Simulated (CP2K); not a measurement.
# BLYP-D3(BJ)/DZVP-MOLOPT-SR-GTH (core potential) run of CH6N+ (methanamine, conjugate acid)

Aim: the vertical ionisation energy of CH6N+ (methanamine, conjugate acid) at BLYP-D3(BJ)/DZVP-MOLOPT-SR-GTH (core potential), from 2 runs. 

Program for the calculation: CP2K 2026.2.

1 further run of the same task is left out (set aside as unsound or not needed).

## Step 1: Starting point

The species is CH6N+ (8 atoms), meant as a singlet with charge +1. SMILES: `C[NH3+]`. Geometry: relaxed at PBE0-D4/def2-TZVP.

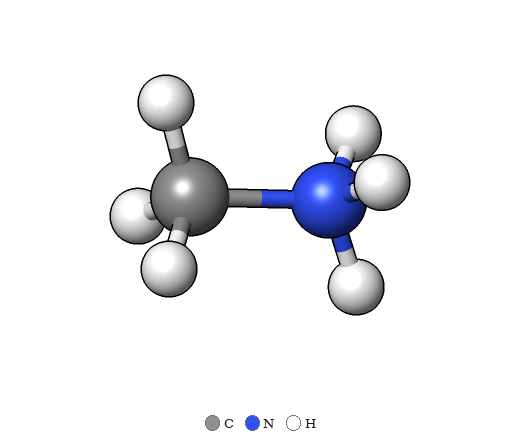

Viewed from a chosen angle; carbon grey, nitrogen blue, hydrogen white.

## Step 2: The energy at BLYP-D3(BJ)/DZVP-MOLOPT-SR-GTH (core potential)

The input, molecule.inp:

```
&GLOBAL
   PROJECT_NAME molecule
   RUN_TYPE ENERGY
   PRINT_LEVEL MEDIUM
&END GLOBAL
&FORCE_EVAL
   METHOD QUICKSTEP
   &DFT
      BASIS_SET_FILE_NAME BASIS_MOLOPT
      POTENTIAL_FILE_NAME GTH_POTENTIALS
      CHARGE 1
      &QS
         METHOD GPW
         EPS_DEFAULT 1.0E-10
      &END QS
      &MGRID
         CUTOFF 400
         REL_CUTOFF 50
         NGRIDS 4
      &END MGRID
      &POISSON
         PERIODIC NONE
         POISSON_SOLVER MULTIPOLE
      &END POISSON
      &SCF
         SCF_GUESS ATOMIC
         EPS_SCF 1.0E-06
         MAX_SCF 100
         ADDED_MOS 10
         &DIAGONALIZATION
            ALGORITHM STANDARD
         &END DIAGONALIZATION
         &MIXING
            METHOD PULAY_MIXING
            ALPHA 0.3
            NBUFFER 4
         &END MIXING
      &END SCF
      &XC
         &XC_FUNCTIONAL BLYP
         &END XC_FUNCTIONAL
         &VDW_POTENTIAL
            POTENTIAL_TYPE PAIR_POTENTIAL
            &PAIR_POTENTIAL
               TYPE DFTD3(BJ)
               PARAMETER_FILE_NAME dftd3.dat
               REFERENCE_FUNCTIONAL BLYP
               R_CUTOFF 15
            &END PAIR_POTENTIAL
         &END VDW_POTENTIAL
      &END XC
      &PRINT
         &MOMENTS
            PERIODIC F
            REFERENCE COM
            MAX_MOMENT 1
         &END MOMENTS
         &MO ON
            ENERGIES T
            OCCUPATION_NUMBERS T
            NDIGITS 6
            &EACH
               QS_SCF 0
            &END EACH
            ADD_LAST NUMERIC
         &END MO
         &HIRSHFELD OFF
         &END HIRSHFELD
      &END PRINT
   &END DFT
   &SUBSYS
      &CELL
         ABC 9.5 9.3 9.9
         PERIODIC NONE
      &END CELL
      &COORD
         C     -0.225100     0.293000    -0.663400
         N      0.218700    -0.284600     0.644500
         H     -0.041000    -0.440800    -1.444600
         H     -1.286800     0.519400    -0.597800
         H      0.345600     1.199300    -0.851500
         H      0.065500     0.371300     1.413900
         H      1.214900    -0.515300     0.632300
         H     -0.291800    -1.142300     0.866700
      &END COORD
      &TOPOLOGY
         &CENTER_COORDINATES
         &END CENTER_COORDINATES
      &END TOPOLOGY
      &KIND C
         BASIS_SET DZVP-MOLOPT-SR-GTH-q4
         POTENTIAL GTH-BLYP-q4
      &END KIND
      &KIND N
         BASIS_SET DZVP-MOLOPT-SR-GTH-q5
         POTENTIAL GTH-BLYP-q5
      &END KIND
      &KIND H
         BASIS_SET DZVP-MOLOPT-SR-GTH-q1
         POTENTIAL GTH-BLYP-q1
      &END KIND
   &END SUBSYS
&END FORCE_EVAL
```

The run is started by

```
$ OMP_NUM_THREADS=1 cp2k.psmp -i molecule.inp -o molecule.out
```

What it wrote:

```text
CP2K| version string:                                       CP2K version 2026.2
[...]
 GLOBAL| Method name                                                        CP2K
[...]
 GLOBAL| Run type                                                         ENERGY
[...]
 DFT| Spin restricted Kohn-Sham (RKS) calculation                            RKS
 DFT| Multiplicity                                                             1
[...]
 DFT| Charge                                                                   1
[...]
 FUNCTIONAL| BECKE88:
 FUNCTIONAL| LYP:
[...]
 QS| Method:                                                                 GPW
[...]
 QS| Density cutoff [a.u.]:                                                200.0
[...]
 QS| Relative density cutoff [a.u.]:                                        25.0
[...]
                             - Atoms:                                          8
[...]
                             - Spherical basis functions:                     56
[...]
 Number of electrons:                                                         14
[...]
     1 NoMix/Diag. 0.30E+00    1.2     0.76252084       -17.7734593091 -1.78E+01
[...]
    17 Pulay/Diag. 0.30E+00    1.5     0.00000099       -18.9186765657  4.67E-06
  *** SCF run converged in    17 steps ***
[...]
  Overlap energy of the core charge distribution:               0.00000116983384
  Self energy of the core charge distribution:                -46.74523719751583
  Core Hamiltonian energy:                                     14.49783074062471
  Hartree energy:                                              19.50203678693916
  Exchange-correlation energy:                                 -6.16651552590573
  Dispersion energy:                                           -0.00679253969472
  Total energy:                                               -18.91867656571857
[...]
                     Mulliken Population Analysis
 #  Atom  Element  Kind  Atomic population                           Net charge
       1     C        1          4.115532                             -0.115532
       2     N        2          4.715270                              0.284730
       3     H        3          0.899960                              0.100040
       4     H        3          0.899901                              0.100099
       5     H        3          0.899979                              0.100021
       6     H        3          0.823009                              0.176991
       7     H        3          0.823318                              0.176682
       8     H        3          0.823032                              0.176968
 # Total charge                             14.000000                  1.000000
[...]
  Dipole moment [Debye]
    X=  0.6470470E+00 Y= -0.8420350E+00 Z=  0.1903318E+01  Total=      2.1795211
 ENERGY| Total FORCE_EVAL ( QS ) energy [hartree]            -18.918676565718567
[...]
```

Run time: 27 s. Hardware: 1 thread of Arm Neoverse N1, shared host; peak memory 1 GiB.

## Step 3: Doublet [CH6N]2+, same level

The input, calc.inp:

```
&GLOBAL
  PROJECT calc
  RUN_TYPE ENERGY
  PRINT_LEVEL MEDIUM
&END GLOBAL

&FORCE_EVAL
  METHOD QS
  &DFT
    BASIS_SET_FILE_NAME BASIS_MOLOPT
    POTENTIAL_FILE_NAME GTH_POTENTIALS
    CHARGE 2
    MULTIPLICITY 2
    SPIN_POLARIZED T
    &QS
      METHOD GPW
      EPS_DEFAULT 1.0E-10
    &END QS
    &MGRID
      CUTOFF 400
      REL_CUTOFF 50
      NGRIDS 4
    &END MGRID
    &POISSON
      PERIODIC NONE
      POISSON_SOLVER MULTIPOLE
    &END POISSON
    &SCF
      SCF_GUESS ATOMIC
      EPS_SCF 1.0E-06
      MAX_SCF 30
      &OT ON
        MINIMIZER DIIS
        PRECONDITIONER FULL_ALL
      &END OT
      &OUTER_SCF
        EPS_SCF 1.0E-06
        MAX_SCF 8
      &END OUTER_SCF
    &END SCF
    &XC
      &XC_FUNCTIONAL BLYP
      &END XC_FUNCTIONAL
      &VDW_POTENTIAL
        POTENTIAL_TYPE PAIR_POTENTIAL
        &PAIR_POTENTIAL
          TYPE DFTD3(BJ)
          PARAMETER_FILE_NAME dftd3.dat
          REFERENCE_FUNCTIONAL BLYP
          R_CUTOFF 15
        &END PAIR_POTENTIAL
      &END VDW_POTENTIAL
    &END XC
    &PRINT
      &MOMENTS
        PERIODIC F
        REFERENCE COM
        MAX_MOMENT 1
      &END MOMENTS
      &MO_CUBES
        NLUMO 1
        NHOMO -1
        WRITE_CUBE F
      &END MO_CUBES
      &HIRSHFELD OFF
      &END HIRSHFELD
    &END PRINT
  &END DFT
  &SUBSYS
    &CELL
      ABC [angstrom] 9.5 9.3 9.9
      PERIODIC NONE
    &END CELL
    &COORD
      C     -0.225100     0.293000    -0.663400
      N      0.218700    -0.284600     0.644500
      H     -0.041000    -0.440800    -1.444600
      H     -1.286800     0.519400    -0.597800
      H      0.345600     1.199300    -0.851500
      H      0.065500     0.371300     1.413900
      H      1.214900    -0.515300     0.632300
      H     -0.291800    -1.142300     0.866700
    &END COORD
    &TOPOLOGY
      &CENTER_COORDINATES
      &END CENTER_COORDINATES
    &END TOPOLOGY
    &KIND C
      BASIS_SET DZVP-MOLOPT-SR-GTH-q4
      POTENTIAL GTH-BLYP-q4
    &END KIND
    &KIND N
      BASIS_SET DZVP-MOLOPT-SR-GTH-q5
      POTENTIAL GTH-BLYP-q5
    &END KIND
    &KIND H
      BASIS_SET DZVP-MOLOPT-SR-GTH-q1
      POTENTIAL GTH-BLYP-q1
    &END KIND
  &END SUBSYS
&END FORCE_EVAL
```

The run is started by

```
$ OMP_NUM_THREADS=1 cp2k.psmp calc.inp > calc.out
```

What it wrote, shortened:

```text
CP2K| version string:                                       CP2K version 2026.2
[...]
 GLOBAL| Method name                                                        CP2K
[...]
 GLOBAL| Run type                                                         ENERGY
[...]
 DFT| Spin unrestricted (spin-polarized) Kohn-Sham calculation               UKS
 DFT| Multiplicity                                                             2
[...]
 DFT| Charge                                                                   2
[...]
 FUNCTIONAL| BECKE88:
 FUNCTIONAL| LYP:
[...]
 QS| Method:                                                                 GPW
[...]
 QS| Density cutoff [a.u.]:                                                200.0
[...]
 QS| Relative density cutoff [a.u.]:                                        25.0
[...]
                             - Atoms:                                          8
[...]
                             - Spherical basis functions:                     56
[...]
 Number of electrons:                                                          7
[...]
     1 OT DIIS     0.15E+00    2.5     0.12146650       -16.5726616454 -1.66E+01
[...]
     1 OT DIIS     0.15E+00    6.7     0.00000097       -18.1778857356 -2.40E-09
  *** SCF run converged in     1 steps ***
[...]
  Overlap energy of the core charge distribution:               0.00000116983384
  Self energy of the core charge distribution:                -46.74523719751583
  Core Hamiltonian energy:                                     14.07288501596679
  Hartree energy:                                              20.28998920210324
  Exchange-correlation energy:                                 -5.78873138632227
  Dispersion energy:                                           -0.00679253969472
  Total energy:                                               -18.17788573562896
[...]
                     Mulliken Population Analysis
 #  Atom  Element  Kind  Atomic population (alpha,beta) Net charge  Spin moment
       1     C        1         2.103788     1.676841     0.219371     0.426948
       2     N        2         2.286307     2.242276     0.471417     0.044031
       3     H        3         0.445069     0.363639     0.191293     0.081430
[...]
  Dipole moment [Debye]
    X= -0.3443430E+00 Y=  0.9342049E-01 Z= -0.4713054E-01  Total=      0.3598899
[...]
 HOMO - LUMO gap [eV] :    0.266162
 ENERGY| Total FORCE_EVAL ( QS ) energy [hartree]            -18.177885735628958
[...]
```

Wall time 92 s (1 thread of Arm Neoverse N1, shared host); peak memory 0.96 GiB.

## Step 4: Summary of results

At BLYP-D3(BJ)/DZVP-MOLOPT-SR-GTH (core potential):

| quantity | value |
| --- | --- |
| singlet CH6N+: total energy | -18.91868 Eh |
| singlet CH6N+: HOMO energy | -15.76 eV |
| singlet CH6N+: LUMO energy | -4.36 eV |
| singlet CH6N+: HOMO–LUMO gap | 11.40 eV |
| singlet CH6N+: dispersion energy | -17.83 kJ/mol |
| doublet [CH6N]2+: total energy | -18.17789 Eh |
| doublet [CH6N]2+: HOMO energy (highest over α and β) | -24.71 eV |
| doublet [CH6N]2+: LUMO energy (lowest over α and β) | -24.44 eV |
| doublet [CH6N]2+: dispersion energy | -17.83 kJ/mol |
| doublet [CH6N]2+: ⟨S²⟩ | 0.752 |
| vertical ionisation energy (to the doublet dication) | 20.158 eV |

In words: Removing an electron at fixed nuclei costs 20.16 eV (465 kcal/mol). The negative HOMO energy of the first species, 15.76 eV, lies 4.40 eV below that difference.
